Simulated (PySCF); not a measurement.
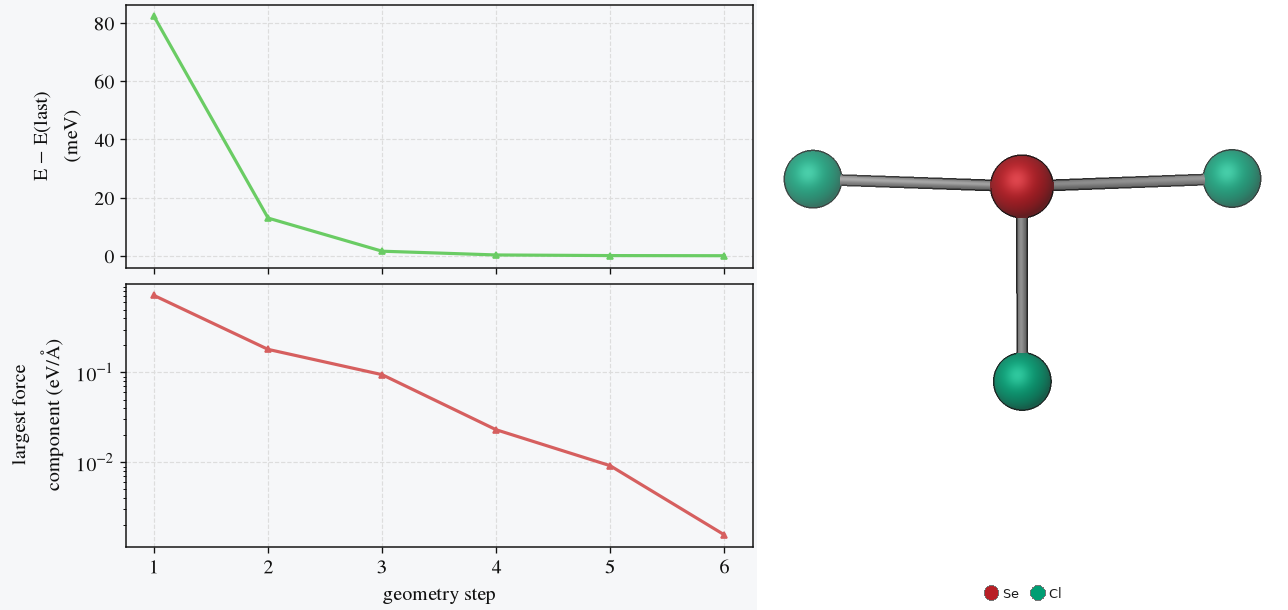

Beside the plot: the molecule at the start.

History of a geometry optimisation. The start has point group Cs, which is kept. A held symmetry can leave a saddle point.

- system: SeCl3 molecule, multiplicity 2
- method: PySCF 2.14.0, UKS-based PBE0, Se def2-TZVP, Cl def2-TZVP; non-relativistic Hamiltonian; density fitting

Question: How did the optimisation end?

Answer: The optimisation met its thresholds at geometry 6, counting the start as the first. The energy fell by about 82 meV from the first step to the last. The largest force component goes from about 0.72 eV/Å at the start to 1.6 × 10⁻³ eV/Å at the end.

Time and hardware: the PySCF run behind this (4 atoms in its input) took 36 s on 8 threads (processor not recorded).
